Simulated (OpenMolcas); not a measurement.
AsH₃: excited-state calculation (part 1 of 2)

- system: AsH₃, SMILES [AsH3]
- method: CASPT2/cc-pVDZ (OpenMolcas 26.06)

The geometry comes from this level: PBE0-D4/def2-TZVP.

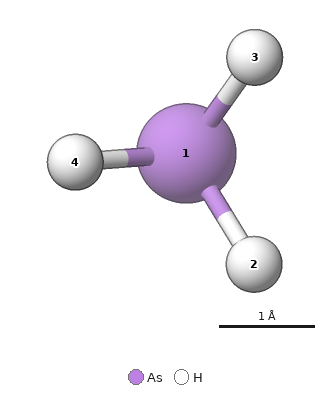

*The structure (ball-and-stick view, seen at a tilt; atoms are numbered from 1 in the order of the input).*

Bond lengths as drawn: As–H 1.52 Å.

## Input
```
&gateway
 coord
 4
 bohr
 As    -0.40780290     0.92143046    -0.65384524
 H      0.66121517     1.19109438     2.00197586
 H     -2.01822750    -1.33320178     0.11546227
 H      1.76481523    -0.77951203    -1.46359288
 basis=cc-pVDZ
 group=NoSym

&seward

&rasscf
 fileorb=$CurrDir/step2.RasOrb
 spin=1
 nactel=8 0 0
 inactive=14
 ras2=7
 ciroot=3 3 1
 orblisting=Nothing
 orbappear=Compact

&caspt2
 rmultistate=all
 ipea=0.25
 sig1=0.2
 focktype=G2
```

Command:
```bash
export MOLCAS_MEM=1860
pymolcas step8.inp > step8.log
```

## Output
```
--- Start Module: gateway ---

                                              &GATEWAY

                       available to each process: 1.9 GB of memory, 1 thread

++    Symmetry information:
      ---------------------

                    Character Table for C1

                             E
                    a        1  x, y, xy, Rz, z, xz, Ry, yz, Rx, I
--

++    Basis set information:
      ----------------------

      Basis set label: AS.CC-PVDZ.........

      Electronic valence basis set:
      ------------------
      Associated Effective Charge  33.000000 au
      Associated Actual Charge     33.000000 au
      Nuclear Model: Point charge

      Shell  nPrim  nBasis  Cartesian Spherical Contaminant
         s      14       5        X
         p      11       4        X
         d       6       2                 X

      Basis set label: H.CC-PVDZ.........

      Electronic valence basis set:
      ------------------
      Associated Effective Charge   1.000000 au
      Associated Actual Charge      1.000000 au
      Nuclear Model: Point charge

      Shell  nPrim  nBasis  Cartesian Spherical Contaminant
         s       4       2        X
         p       1       1        X
--

++    Molecular structure info:
      -------------------------

                    ************************************************
                    **** Cartesian Coordinates / bohr, angstrom ****
                    ************************************************

     Center  Label                x              y              z                     x              y              z
        1      AS1             -0.407803       0.921430      -0.653845             -0.215800       0.487600      -0.346000
        2      H2               0.661215       1.191094       2.001976              0.349900       0.630300       1.059400
        3      H3              -2.018228      -1.333202       0.115462             -1.068000      -0.705500       0.061100
        4      H4               1.764815      -0.779512      -1.463593              0.933900      -0.412500      -0.774500

                    ***************************************
                    *    InterNuclear Distances / bohr    *
                    ***************************************

               1 AS1           2 H2            3 H3            4 H4
    1 AS1      0.000000
    2 H2       2.875570        0.000000
    3 H3       2.875529        4.136474        0.000000
    4 H4       2.875616        4.136592        4.136593        0.000000

                    *******************************************
                    *    InterNuclear Distances / angstrom    *
                    *******************************************

               1 AS1           2 H2            3 H3            4 H4
    1 AS1      0.000000
    2 H2       1.521686        0.000000
    3 H3       1.521665        2.188928        0.000000
    4 H4       1.521710        2.188990        2.188991        0.000000

                    **************************************
                    *    Valence Bond Angles / degree    *
                    **************************************
                          Atom centers                 Phi
                      2 H2       1 AS1      3 H3        91.99
                      2 H2       1 AS1      4 H4        91.99
                      3 H3       1 AS1      4 H4        91.99
--

            Nuclear Potential Energy             35.15317791 au

--- Stop Module: gateway /rc=_RC_ALL_IS_WELL_ ---

--- Start Module: seward ---

                                              &SEWARD

                       available to each process: 1.9 GB of memory, 1 thread

               SEWARD will generate:
                  Multipole Moment integrals up to order  2
                  Kinetic Energy integrals
                  Nuclear Attraction integrals (point charge)
                  One-Electron Hamiltonian integrals
                  Velocity integrals
                  Orbital angular momentum around ( -0.3867   0.8738  -0.6200 )
                  Velocity quadrupole around ( -0.3867   0.8738  -0.6200 )
                  Two-Electron Repulsion integrals

                   Integrals are discarded if absolute value <: 1.00E-14
                   Integral cutoff threshold is set to       <: 1.00E-16

            Nuclear Potential Energy             35.15317791 au

      Basis set specifications :
      Symmetry species         a
      Basis functions           42

--- Stop Module: seward /rc=_RC_ALL_IS_WELL_ ---
--- Module seward spent 1 second ---

--- Start Module: rasscf ---

                                              &RASSCF

                       available to each process: 1.9 GB of memory, 1 thread

      Header of the ONEINT file:
      --------------------------

      OrdInt status: non-squared

      Cartesian coordinates in angstrom:
      -----------------------------------------------------
      No.  Label        X            Y            Z
      -----------------------------------------------------
       1   AS1       -0.21580000   0.48760000  -0.34600000
       2   H2         0.34990000   0.63030000   1.05940000
       3   H3        -1.06800000  -0.70550000   0.06110000
       4   H4         0.93390000  -0.41250000  -0.77450000
      -----------------------------------------------------
      Nuclear repulsion energy =   35.15317791

++    Wave function specifications:
      -----------------------------

      Number of closed shell electrons          28
      Number of electrons in active shells       8
      Max number of holes in RAS1 space          0
      Max nr of electrons in RAS3 space          0
      Number of inactive orbitals               14
      Number of active orbitals                  7
      Number of secondary orbitals              21
      Spin quantum number                      0.0
      State symmetry                             1
--

++    Orbital specifications:
      -----------------------

      Symmetry species                           1
                                                 a
      Frozen orbitals                            0
      Inactive orbitals                         14
      Active orbitals                            7
      RAS1 orbitals                              0
      RAS2 orbitals                              7
      RAS3 orbitals                              0
      Secondary orbitals                        21
      Deleted orbitals                           0
      Number of basis functions                 42
--

++    CI expansion specifications:
      ----------------------------

      Number of CSFs                           490
      Number of spin combinations              630
      Number of determinants                  1225
      Number of root(s) required                 3
      Root chosen for geometry opt.              3
      CI roots used                              1     2     3
      weights                                0.333 0.333 0.333
      highest root included in the CI            3
      max. size of the explicit Hamiltonian    200
--

++    Optimization specifications:
      ----------------------------

      RASSCF algorithm: Conventional
      Maximum number of macro iterations       200
      Maximum number of SX iterations          100
      Threshold for RASSCF energy            1.000E-08
      Threshold for max MO rotation          1.000E-01
      Threshold for max BLB element          1.000E-04
      Level shift parameter                  5.000E-01
      Make Quasi-Newton update
--

      The MO-coefficients are taken from the file:
      step2.RasOrb
      Title: RASSCF average (pseudo-natural) orbitals

      Total molecular charge    0.00

      ************************************************************************************************************************
      *                                            Wave function control section                                             *
      ************************************************************************************************************************

                                         RASSCF iterations: Energy and convergence statistics
                                         ----------------------------------------------------

          iter iter root      energy       change     param      element    value   shift minimum  type update hh:mm:ss
 Nr of preliminary CI iterations:   4
      Total energies have been shifted. Add                -2000.00 au
        1   1    3    0  -235.74181732    0.00E+00  -7.33E-05   18  28 1 -1.25E-05   0.00   0.00    SX    NO    0:00:00
        2   1    3    0  -235.74181733   -1.50E-09   3.16E-05   18  25 1 -3.41E-06   0.00   0.00    SX    NO    0:00:00
        3   1    2    0  -235.74181733   -1.75E-10   1.39E-05   20  23 1 -8.30E-07   0.00   0.00    SX    NO    0:00:00
        4   4    3    0  -235.74181766   -3.38E-07* -3.57E-05   18  28 1  1.14E-05   0.00   0.00    SX    NO    0:00:00
        5   1    2    0  -235.74181766   -6.67E-10   2.44E-05   16  33 1  1.74E-06   0.00   1.24    QN   YES    0:00:00
      Convergence after  5 iterations
        6   1    2    0  -235.74181766   -7.69E-11   2.44E-05   15  40 1  4.02E-07   0.00   1.24    QN   YES    0:00:00

      ************************************************************************************************************************
                                                      Wave function printout:
                       occupation of active orbitals, and spin coupling of open shells (u,d: Spin up or down)
      ************************************************************************************************************************

      Note: transformation to natural orbitals
      has been made, which may change the order of the CSFs.

      printout of CI-coefficients larger than  0.05 for root  1
      energy=   -2235.935014
      conf/sym  1111111     Coeff  Weight
             1  2222000  -0.97681 0.95416
             3  2220200   0.05605 0.00314
             6  2220020   0.05605 0.00314
            14  22udud0  -0.05392 0.00291
            71  2202200   0.05011 0.00251
           134  2022020   0.05010 0.00251

      printout of CI-coefficients larger than  0.05 for root  2
      energy=   -2235.645221
      conf/sym  1111111     Coeff  Weight
             2  222ud00   0.93021 0.86528
             4  222u0d0  -0.10403 0.01082
             8  2220u0d  -0.06568 0.00431
            13  22u20d0   0.18364 0.03372
            23  22ud0ud   0.05619 0.00316
            31  2u22d00  -0.18361 0.03371
            40  2u2du0d  -0.05618 0.00316
           135  202ud20  -0.05039 0.00254

      printout of CI-coefficients larger than  0.05 for root  3
      energy=   -2235.645218
      conf/sym  1111111     Coeff  Weight
             2  222ud00   0.10404 0.01082
             4  222u0d0   0.93020 0.86528
             9  22200ud  -0.06568 0.00431
            11  22u2d00   0.18365 0.03373
            20  22udu0d   0.05619 0.00316
            33  2u220d0   0.18361 0.03371
            43  2u2d0ud   0.05617 0.00316
            73  220u2d0   0.05039 0.00254

      Natural orbitals and occupation numbers for root  1
      sym 1:   1.994314   1.974330   1.974329   1.973190   0.031928   0.031927   0.019983

      Natural orbitals and occupation numbers for root  2
      sym 1:   1.985930   1.933690   1.969261   1.048501   0.961098   0.068614   0.032906

      Natural orbitals and occupation numbers for root  3
      sym 1:   1.986331   1.972977   1.929450   1.049918   0.068155   0.959622   0.033548

      ************************************************************************************************************************
      *                                                    Final results                                                     *
      ************************************************************************************************************************

++    Final optimization conditions:
      ------------------------------

      Average CI energy                           -2235.74181766
      RASSCF energy for state  3                  -2235.64521767
      Super-CI energy                                -0.00000000
      RASSCF energy change                            0.00000000
      Max change in MO coefficients               5.360E-05
      Max non-diagonal density matrix element     2.438E-05
      Maximum BLB matrix element                  4.021E-07
      (orbital pair  15,  40 in symmetry   1)
      Norm of electronic gradient            6.915E-02
--

      Final state energy(ies):
      ------------------------

::    RASSCF root number  1 Total energy:  -2235.93501397
::    RASSCF root number  2 Total energy:  -2235.64522135
::    RASSCF root number  3 Total energy:  -2235.64521767
      Von Neumann Entropy (Root   1) =  0.31707

      Mulliken population analysis for root number:  1
      -----------------------------------------------

++    Molecular charges:
      ------------------

      Mulliken charges per centre
      ---------------------------

                AS1     H2      H3      H4
      Total   32.8893  1.0369  1.0369  1.0369

      N-E      0.1107 -0.0369 -0.0369 -0.0369

      Total electronic charge=   36.000000

      Total            charge=   -0.000000
--

      Expectation values of various properties for root number:  1
      -----------------------------------------------------------

++    Molecular properties:
      ---------------------

      Charge (e):
                      =   -0.0000
      Dipole Moment (debye):
      Origin of the operator (angstrom)=   -0.2046    0.4624   -0.3281
                   X=  2.0700E-01               Y= -4.6791E-01               Z=  3.3201E-01           Total=  6.0993E-01
      Quadrupole Moment (debye*angstrom):
      Origin of the operator (angstrom)=   -0.2046    0.4624   -0.3281
                  XX= -1.9952E+01              XY=  5.1096E-01              XZ= -3.6253E-01              YY= -2.0881E+01
                  YZ=  8.1915E-01              ZZ= -2.0307E+01
      In traceless form (debye*angstrom)
                  XX=  6.4179E-01              XY=  7.6645E-01              XZ= -5.4379E-01              YY= -7.5085E-01
                  YZ=  1.2287E+00              ZZ=  1.0906E-01
--

      Von Neumann Entropy (Root   2) =  1.34004

      Mulliken population analysis for root number:  2
      -----------------------------------------------

++    Molecular charges:
      ------------------

      Mulliken charges per centre
      ---------------------------

                AS1     H2      H3      H4
      Total   32.9624  1.0914  0.9246  1.0216

      N-E      0.0376 -0.0914  0.0754 -0.0216

      Total electronic charge=   36.000000

      Total            charge=   -0.000000
--

      Expectation values of various properties for root number:  2
      -----------------------------------------------------------

++    Molecular properties:
      ---------------------

      Charge (e):
                      =   -0.0000
      Dipole Moment (debye):
      Origin of the operator (angstrom)=   -0.2046    0.4624   -0.3281
                   X= -3.1291E-01               Y= -3.0354E-02               Z= -2.4962E-01           Total=  4.0143E-01
      Quadrupole Moment (debye*angstrom):
      Origin of the operator (angstrom)=   -0.2046    0.4624   -0.3281
                  XX= -2.1508E+01              XY=  9.7850E-01              XZ= -1.0102E+00              YY= -1.9655E+01
                  YZ= -1.5086E+00              ZZ= -2.3790E+01
      In traceless form (debye*angstrom)
                  XX=  2.1497E-01              XY=  1.4678E+00              XZ= -1.5153E+00              YY=  2.9936E+00
                  YZ= -2.2630E+00              ZZ= -3.2086E+00
--

      Von Neumann Entropy (Root   3) =  1.34063

      Mulliken population analysis for root number:  3
      -----------------------------------------------

++    Molecular charges:
      ------------------

      Mulliken charges per centre
      ---------------------------

                AS1     H2      H3      H4
      Total   32.9624  0.9337  1.1004  1.0035

      N-E      0.0376  0.0663 -0.1004 -0.0035

      Total electronic charge=   36.000000

      Total            charge=   -0.000000
--
```

Time and hardware: the OpenMolcas run behind this (4 atoms in its input) needed 4.5 s (wall time) on one thread of Intel Xeon Platinum 8259CL (Skylake/Cascade Lake). The host was shared, so the time is rough.
